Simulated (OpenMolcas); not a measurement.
## Excited-state calculation of C2F3Si

The run: excited-state calculation of C2F3Si, multiplicity 2, SMILES [C]#C[Si](F)(F)F. Method and program: CASPT2/ANO-XS-VDZ, DKH2 (OpenMolcas 26.06).

The geometry comes from this level: PBE0-D4/def2-TZVP.

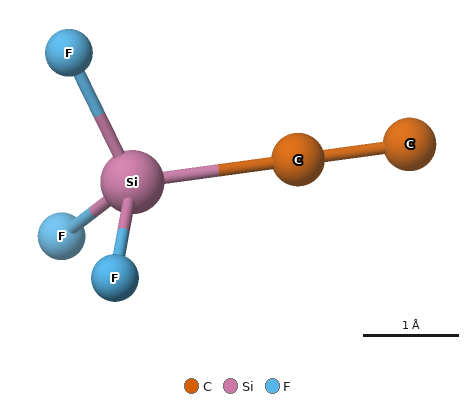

**Figure 1.** The structure as given in the input (ball-and-stick view, seen at a tilt).

The input:
```
&gateway
basisset
C.ANO-XS-VDZ....
C1 -0.330200 -2.361200 0.703200 angstrom
C2 -0.165800 -1.214800 0.356500 angstrom
End of Basis
basisset
Si.ANO-XS-VDZ....
Si3 0.078600 0.488400 -0.158600 angstrom
End of Basis
basisset
F.ANO-XS-VDZ....
F4 -1.011900 0.906200 -1.204900 angstrom
F5 1.491100 0.664500 -0.816000 angstrom
F6 -0.019800 1.452900 1.073600 angstrom
End of Basis
ricd
finite
&seward
relativistic=R02E00
&rasscf
fileorb=$CurrDir/step2.RasOrb
spin=2
nactel=8 0 0
inactive=23
ras2=7
ciroot=5 5 1
orblisting=Nothing
&caspt2
multistate=all
```

Run on 1 thread of AMD EPYC (Zen 3), 176 GiB of memory available, shared host.

Run as:
```bash
export MOLCAS_MEM=1860
pymolcas step14.input > step14.log
```

The program's output:
```
--- Start Module: gateway ---

                                              &GATEWAY

                       available to each process: 1.9 GB of memory, 1 thread

++    Symmetry information:
      ---------------------

                    Character Table for C1

                             E
                    a        1  x, y, xy, Rz, z, xz, Ry, yz, Rx, I
--

++    Basis set information:
      ----------------------

      Basis set label: C.ANO-XS...3S2P.

      Electronic valence basis set:
      ------------------
      Associated Effective Charge   6.000000 au
      Associated Actual Charge      6.000000 au
      Nuclear Model: Finite nucleus - Gaussian distribution
        Gaussian exponent, Xi/bohr**(-2):  6.80775E+08

      Shell  nPrim  nBasis  Cartesian Spherical Contaminant
         s       8       3        X
         p       4       2        X

      Basis set label: SI.ANO-XS...4S3P.

      Electronic valence basis set:
      ------------------
      Associated Effective Charge  14.000000 au
      Associated Actual Charge     14.000000 au
      Nuclear Model: Finite nucleus - Gaussian distribution
        Gaussian exponent, Xi/bohr**(-2):  4.34677E+08

      Shell  nPrim  nBasis  Cartesian Spherical Contaminant
         s      11       4        X
         p       7       3        X

      Basis set label: F.ANO-XS...3S2P.

      Electronic valence basis set:
      ------------------
      Associated Effective Charge   9.000000 au
      Associated Actual Charge      9.000000 au
      Nuclear Model: Finite nucleus - Gaussian distribution
        Gaussian exponent, Xi/bohr**(-2):  5.35469E+08

      Shell  nPrim  nBasis  Cartesian Spherical Contaminant
         s       8       3        X
         p       4       2        X
--

++    Molecular structure info:
      -------------------------

                    ************************************************
                    **** Cartesian Coordinates / bohr, angstrom ****
                    ************************************************

     Center  Label                x              y              z                     x              y              z
        1      C1              -0.623988      -4.462021       1.328855             -0.330200      -2.361200       0.703200
        2      C2              -0.313317      -2.295639       0.673687             -0.165800      -1.214800       0.356500
        3      SI3              0.148532       0.922942      -0.299711              0.078600       0.488400      -0.158600
        4      F4              -1.912214       1.712470      -2.276931             -1.011900       0.906200      -1.204900
        5      F5               2.817771       1.255723      -1.542017              1.491100       0.664500      -0.816000
        6      F6              -0.037417       2.745583       2.028810             -0.019800       1.452900       1.073600

                    ***************************************
                    *    InterNuclear Distances / bohr    *
                    ***************************************

               1 C1            2 C2            3 SI3           4 F4            5 F5            6 F6
    1 C1       0.000000
    2 C2       2.284507        0.000000
    3 SI3      5.678631        3.394124        0.000000
    4 F4       7.265367        5.227577        2.963010        0.000000
    5 F5       7.264999        5.227354        2.962921        4.808479        0.000000
    6 F6       7.265230        5.227466        2.962871        4.808492        4.808594        0.000000

                    *******************************************
                    *    InterNuclear Distances / angstrom    *
                    *******************************************

               1 C1            2 C2            3 SI3           4 F4            5 F5            6 F6
    1 C1       0.000000
    2 C2       1.208909        0.000000
    3 SI3      3.005002        1.796093        0.000000
    4 F4       3.844667        2.766315        1.567958        0.000000
    5 F5       3.844472        2.766196        1.567910        2.544538        0.000000
    6 F6       3.844594        2.766256        1.567884        2.544544        2.544599        0.000000

                    **************************************
                    *    Valence Bond Angles / degree    *
                    **************************************
                          Atom centers                 Phi
                      4 F4       3 SI3      5 F5       108.47
                      4 F4       3 SI3      6 F6       108.47
                      5 F5       3 SI3      6 F6       108.48
--

            Nuclear Potential Energy            286.69905039 au

--- Stop Module: gateway /rc=_RC_ALL_IS_WELL_ ---

--- Start Module: seward ---

                                              &SEWARD

                       available to each process: 1.9 GB of memory, 1 thread

               SEWARD will generate:
                  Multipole Moment integrals up to order  2
                  Kinetic Energy integrals
                  Nuclear Attraction integrals (finite nuclei - Gaussian type)
                  One-Electron Hamiltonian integrals
                  Velocity integrals
                  Relativistic Douglas-Kroll-Hess integrals:
                    - Parametrization         : EXP
                    - DKH order of Hamiltonian: 2
                    - DKH order of Properties : 0
                         - multipole moment operators
                         - electric potential operators
                         - contact operators
                  Orbital angular momentum around (  0.0863   0.4889  -0.1685 )
                  Velocity quadrupole around (  0.0863   0.4889  -0.1685 )
                  RI decomposed two-electron repulsion integrals stored Cholesky style
                   - acCD auxiliary basis
                   - CD Threshold:   1.00E-04

                   Integrals are discarded if absolute value <: 1.00E-14
                   Integral cutoff threshold is set to       <: 1.00E-16

            Nuclear Potential Energy            286.69905039 au

      Basis set specifications :
      Symmetry species         a
      Basis functions           58

--- Stop Module: seward /rc=_RC_ALL_IS_WELL_ ---
--- Module seward spent 1 second ---

--- Start Module: rasscf ---

                                              &RASSCF

                       available to each process: 1.9 GB of memory, 1 thread

 ******************** ERROR *********************
 ###############################################################################
 ###    ERROR: No such wave function.                                        ###
 ###############################################################################
 The following combined specifications are wrong.
 Nr of active electrons NACTEL=   8
 Nr of active orbitals     NAC=   7
 Spin degeneracy         ISPIN=   2
 There can be no such wave function.
 ************************************************
--- Stop Module: rasscf /rc=_RC_INPUT_ERROR_ ---

.####################.
.# User input error #.
.####################.

    Timing: Wall=2.55 User=2.15 System=0.34
```

Outcome:

```json
{"quantity": "outcome", "value": "refused by the program"}
{"quantity": "basis functions", "value": "58"}
```

Some settings of this run were drawn to be unusual or wrong (dnel set to 1 (from default)). The program refused the input.

The OpenMolcas run behind this (6 atoms in its input) lasted 3 s of wall time on one thread of AMD EPYC 7R43 (Zen 3). The machine was shared with other jobs, which can slow a run.
